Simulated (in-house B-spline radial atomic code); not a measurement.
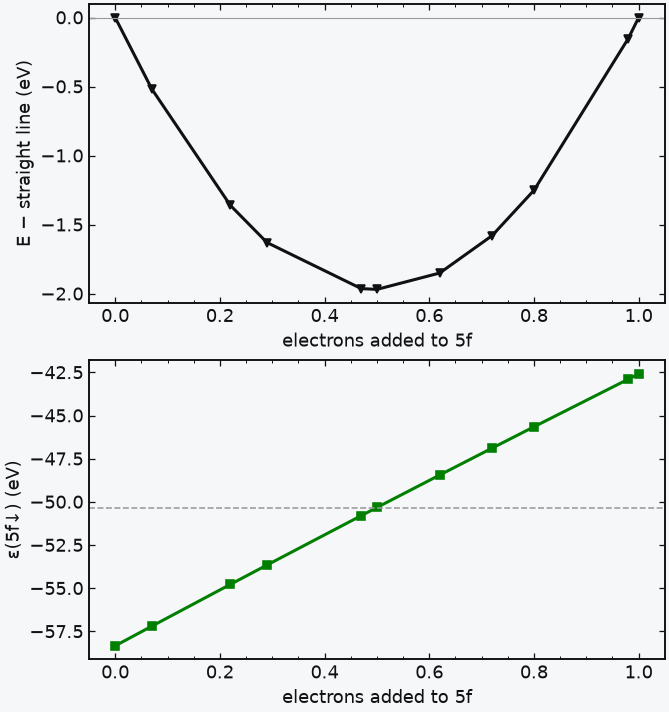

Computed with an in-house B-spline radial code: non-relativistic wB97X, spin-polarised, spherical fractional occupations, point nucleus, basis-set limit. The occupation of the 5f shell is varied from Fm⁴⁺ ([Rn] 5f10 (high spin)) to Fm³⁺ ([Rn] 5f11 (high spin)), with spherical fractional occupations. The plot shows the total energy less the straight line between the end points, and the eigenvalue of 5f↓ (the dashed line is minus the energy to take the whole electron out).

Question: What does the shape say about the method?

Answer: The curve is convex (below the straight line), with the largest deviation among the points computed, −1.97 eV, at 0.5. The end points differ by 50.4 eV, the energy to take the electron out. The eigenvalue, which is the slope of the energy (Janak's theorem), moves from −58.3 eV at 0 to −42.6 eV at 1; for a straight line it would stay constant, and a parabola would sag by an eighth of this change, scaled to a whole electron, 1.97 eV. Convexity is the mark of the delocalisation error, which puts fractional charges too low; for p, d and f shells the spherical spreading of the fraction adds to it. Exact exchange at spherical fractional occupations leaves self-interaction in partly filled shells, which adds to the curvature.

Timing: 11 timed runs behind this took 1.9 to 2.2 s of wall time each (median 2 s), on one thread (processor not recorded).
